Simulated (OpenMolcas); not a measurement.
# Run report: PI₃ (charge +1), single-point calculation (part 1 of 2)

PI₃ (phosphorus triiodide), charge +1, multiplicity 2, computed with CASPT2/ANO-RCC-VDZ, DKH2 (OpenMolcas 26.06).

The geometry is that of the parent species in another charge or spin state. The geometry comes from this level: GFN2-xTB.

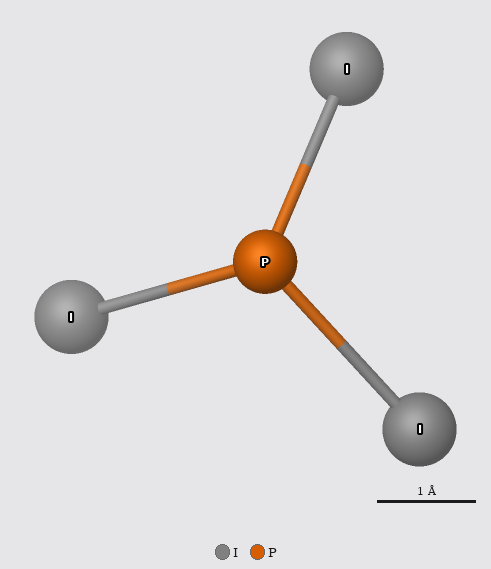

The structure as given in the input (ball-and-stick view, seen on its broad side). Bond lengths as drawn: I–P 2.44 Å.

### The input
```
&GATEWAY
  Coord
  4
  angstrom
  I        0.737850       0.258540       2.079430
  P        0.703540      -0.047490      -0.342230
  I       -0.732840      -2.000610      -0.628710
  I       -0.708550       1.789560      -1.108490
  Basis=ANO-RCC-VDZ
  Group=NoSym
  RICD

&SEWARD

&RASSCF
  FileOrb=$CurrDir/step2.RasOrb
  Spin=2
  Nactel=1 0 0
  Inactive=86
  Ras2=2
  OrbListing=Nothing

&CASPT2
  Imaginary=0.2
```

Run on 1 thread of Arm Neoverse V1, 24 GiB of memory available, shared host.

Command:
```bash
export MOLCAS_MEM=1860
pymolcas step4.inp > step4.log
```

### Output
```
--- Start Module: gateway ---

                                              &GATEWAY

                       available to each process: 1.9 GB of memory, 1 thread

++    Symmetry information:
      ---------------------

                    Character Table for C1

                             E
                    a        1  x, y, xy, Rz, z, xz, Ry, yz, Rx, I
--

++    Basis set information:
      ----------------------

      Basis set label: I.ANO-RCC...6S5P2D.

      Electronic valence basis set:
      ------------------
      Associated Effective Charge  53.000000 au
      Associated Actual Charge     53.000000 au
      Nuclear Model: Point charge

      Shell  nPrim  nBasis  Cartesian Spherical Contaminant
         s      22       6        X
         p      19       5        X
         d      13       2                 X

      Basis set label: P.ANO-RCC...4S3P.

      Electronic valence basis set:
      ------------------
      Associated Effective Charge  15.000000 au
      Associated Actual Charge     15.000000 au
      Nuclear Model: Point charge

      Shell  nPrim  nBasis  Cartesian Spherical Contaminant
         s      17       4        X
         p      12       3        X

      Basis set label: I.ANO-RCC...6S5P2D.

      Electronic valence basis set:
      ------------------
      Associated Effective Charge  53.000000 au
      Associated Actual Charge     53.000000 au
      Nuclear Model: Point charge

      Shell  nPrim  nBasis  Cartesian Spherical Contaminant
         s      22       6        X
         p      19       5        X
         d      13       2                 X
--

++    Molecular structure info:
      -------------------------

                    ************************************************
                    **** Cartesian Coordinates / bohr, angstrom ****
                    ************************************************

     Center  Label                x              y              z                     x              y              z
        1      I1               1.394334       0.488570       3.929553              0.737850       0.258540       2.079430
        2      P2               1.329498      -0.089743      -0.646721              0.703540      -0.047490      -0.342230
        3      I3              -1.384867      -3.780605      -1.188090             -0.732840      -2.000610      -0.628710
        4      I4              -1.338965       3.381778      -2.094743             -0.708550       1.789560      -1.108490

                    ***************************************
                    *    InterNuclear Distances / bohr    *
                    ***************************************

               1 I1            2 P2            3 I3            4 I4
    1 I1       0.000000
    2 P2       4.613126        0.000000
    3 I3       7.220809        4.613385        0.000000
    4 I4       7.220369        4.611824        7.219686        0.000000

                    *******************************************
                    *    InterNuclear Distances / angstrom    *
                    *******************************************

               1 I1            2 P2            3 I3            4 I4
    1 I1       0.000000
    2 P2       2.441161        0.000000
    3 I3       3.821088        2.441298        0.000000
    4 I4       3.820855        2.440472        3.820493        0.000000
--

            Nuclear Potential Energy           1684.16997797 au

--- Stop Module: gateway /rc=_RC_ALL_IS_WELL_ ---
--- Module gateway spent 8 seconds ---

--- Start Module: seward ---

                                              &SEWARD

                       available to each process: 1.9 GB of memory, 1 thread

               SEWARD will generate:
                  Multipole Moment integrals up to order  2
                  Kinetic Energy integrals
                  Nuclear Attraction integrals (point charge)
                  One-Electron Hamiltonian integrals
                  Velocity integrals
                  Relativistic Douglas-Kroll-Hess integrals:
                    - Parametrization         : EXP
                    - DKH order of Hamiltonian: 2
                    - DKH order of Properties : 0
                         - multipole moment operators
                         - electric potential operators
                         - contact operators
                  Orbital angular momentum around ( -0.3098   0.0209   0.1507 )
                  Velocity quadrupole around ( -0.3098   0.0209   0.1507 )
                  Atomic mean-field integrals
                  RI decomposed two-electron repulsion integrals stored Cholesky style
                   - acCD auxiliary basis
                   - CD Threshold:   1.00E-04

                   Integrals are discarded if absolute value <: 1.00E-14
                   Integral cutoff threshold is set to       <: 1.00E-16

            Nuclear Potential Energy           1684.16997797 au

      Basis set specifications :
      Symmetry species         a
      Basis functions          106

--- Stop Module: seward /rc=_RC_ALL_IS_WELL_ ---
--- Module seward spent 5 seconds ---

--- Start Module: rasscf ---

                                              &RASSCF

                       available to each process: 1.9 GB of memory, 1 thread

      Header of the ONEINT file:
      --------------------------

      OrdInt status: non-squared

      Cartesian coordinates in angstrom:
      -----------------------------------------------------
      No.  Label        X            Y            Z
      -----------------------------------------------------
       1   I1         0.73785000   0.25854000   2.07943000
       2   P2         0.70354000  -0.04749000  -0.34223000
       3   I3        -0.73284000  -2.00061000  -0.62871000
       4   I4        -0.70855000   1.78956000  -1.10849000
      -----------------------------------------------------
      Nuclear repulsion energy = 1684.16997797

++    Wave function specifications:
      -----------------------------

      Number of closed shell electrons         172
      Number of electrons in active shells       1
      Max number of holes in RAS1 space          0
      Max nr of electrons in RAS3 space          0
      Number of inactive orbitals               86
      Number of active orbitals                  2
      Number of secondary orbitals              18
      Spin quantum number                      0.5
      State symmetry                             1
--

++    Orbital specifications:
      -----------------------

      Symmetry species                           1
                                                 a
      Frozen orbitals                            0
      Inactive orbitals                         86
      Active orbitals                            2
      RAS1 orbitals                              0
      RAS2 orbitals                              2
      RAS3 orbitals                              0
      Secondary orbitals                        18
      Deleted orbitals                           0
      Number of basis functions                106
--

++    CI expansion specifications:
      ----------------------------

      Number of CSFs                             2
      Number of determinants                     2
      Number of root(s) required                 1
      Root chosen for geometry opt.              1
      CI root used                               1

      highest root included in the CI            1
      max. size of the explicit Hamiltonian      2
--

++    Optimization specifications:
      ----------------------------

      RASSCF algorithm: LK RI/DF
      Maximum number of macro iterations       200
      Maximum number of SX iterations          100
      Threshold for RASSCF energy            1.000E-08
      Threshold for max MO rotation          1.000E-01
      Threshold for max BLB element          1.000E-04
      Level shift parameter                  5.000E-01
      Make Quasi-Newton update
--

      The MO-coefficients are taken from the file:
      step2.RasOrb
      Title: RASSCF average (pseudo-natural) orbitals

      Total molecular charge    1.00

      ************************************************************************************************************************
      *                                            Wave function control section                                             *
      ************************************************************************************************************************

                                         RASSCF iterations: Energy and convergence statistics
                                         ----------------------------------------------------

          iter iter root      energy       change     param      element    value   shift minimum  type update hh:mm:ss
 Nr of preliminary CI iterations:   1
      Total energies have been shifted. Add               -21000.00 au
        1   1   15    1  -673.62262035    0.00E+00   1.32E-01*  79  90 1 -1.06E-01*  0.56   0.00    SX    NO    0:00:00
        2   1   16    1  -673.67911306   -5.65E-02* -9.90E-02   81  87 1 -4.05E-02*  0.48   0.00    SX    NO    0:00:00
        3   1   16    1  -673.69663046   -1.75E-02*  5.84E-02   81  87 1 -3.30E-02*  0.45   0.00    SX    NO    0:00:00
        4   1   11    1  -673.70765446   -1.10E-02*  6.06E-02   86  87 1 -3.28E-02*  0.43   0.00    SX    NO    0:00:00
        5   1   14    1  -673.71644901   -8.79E-03* -2.13E-01*  86  87 1 -3.31E-02*  0.42   2.50    QN   YES    0:00:00
        6   1    9    1  -673.73907839   -2.26E-02* -1.84E-01*  86  87 1 -2.58E-02*  0.39   1.76    QN   YES    0:00:00
        7   1    9    1  -673.74777846   -8.70E-03* -5.98E-02   81  87 1  1.25E-02*  0.38   1.21    QN   YES    0:00:00
        8   1   10    1  -673.74965094   -1.87E-03* -7.00E-02   81  87 1  1.45E-02*  0.38   2.36    QN   YES    0:00:00
        9   1   10    1  -673.75201874   -2.37E-03*  6.69E-02   81  87 1  1.23E-02*  0.37   1.69    QN   YES    0:00:00
       10   1    9    1  -673.75317471   -1.16E-03*  5.28E-02   81  87 1  7.32E-03*  0.37   1.57    QN   YES    0:00:00
       11   1    9    1  -673.75365538   -4.81E-04*  3.70E-02   78  87 1 -3.81E-03*  0.38   1.58    QN   YES    0:00:00
       12   1    9    1  -673.75387737   -2.22E-04* -2.07E-02   86  89 1 -3.09E-03*  0.38   1.60    QN   YES    0:00:00
       13   1    9    1  -673.75398204   -1.05E-04* -8.03E-03   86  89 1 -2.20E-03*  0.38   1.57    QN   YES    0:00:00
       14   1    9    1  -673.75402898   -4.69E-05* -4.44E-03   80  87 1  1.02E-03*  0.38   1.57    QN   YES    0:00:00
       15   1    8    1  -673.75404973   -2.07E-05*  3.61E-03   80  87 1  6.78E-04*  0.38   1.58    QN   YES    0:00:00
       16   1    7    1  -673.75405835   -8.62E-06*  1.96E-03   78  87 1  4.36E-04*  0.38   1.49    QN   YES    0:00:00
       17   1    8    1  -673.75406143   -3.08E-06* -1.13E-03   79  90 1  2.50E-04*  0.38   1.41    QN   YES    0:00:00
       18   1    7    1  -673.75406242   -9.92E-07* -8.14E-04   81  89 1 -1.52E-04*  0.38   1.44    QN   YES    0:00:00
       19   1    6    1  -673.75406278   -3.64E-07* -6.71E-04   81  89 1 -1.24E-04*  0.38   1.53    QN   YES    0:00:00
       20   1    6    1  -673.75406295   -1.66E-07* -3.20E-04   81  89 1 -6.77E-05   0.38   1.55    QN   YES    0:00:00
       21   1    6    1  -673.75406305   -1.02E-07* -1.69E-04   82  90 1  3.19E-05   0.38   1.14    QN   YES    0:00:00
       22   1    6    1  -673.75406310   -4.99E-08* -1.89E-04   87  91 1 -1.94E-05   0.38   1.08    QN   YES    0:00:00
       23   1    5    1  -673.75406312   -1.46E-08* -1.05E-04   81  89 1  1.73E-05   0.38   1.10    QN   YES    0:00:00
       24   1    5    1  -673.75406312   -3.44E-09   5.06E-05   81  89 1  1.36E-05   0.38   1.59    QN   YES    0:00:00
      Convergence after 24 iterations
       25   1    5    1  -673.75406312   -4.43E-09   5.06E-05   81  89 1  7.42E-06   0.38   1.59    QN   YES    0:00:00

      ************************************************************************************************************************
                                                      Wave function printout:
                       occupation of active orbitals, and spin coupling of open shells (u,d: Spin up or down)
      ************************************************************************************************************************

      Note: transformation to natural orbitals
      has been made, which may change the order of the CSFs.

      printout of CI-coefficients larger than  0.05 for root  1
      energy=  -21673.754063
      conf/sym  11     Coeff  Weight
             1  u0   1.00000 1.00000

      Natural orbitals and occupation numbers for root  1
      sym 1:   1.000000   0.000000

      ************************************************************************************************************************
      *                                                    Final results                                                     *
      ************************************************************************************************************************

++    Final optimization conditions:
      ------------------------------
```

The OpenMolcas run behind this (4 atoms in its input) took 30 s of wall time on one thread of Arm Neoverse V1. The machine was shared, so the time is rough.
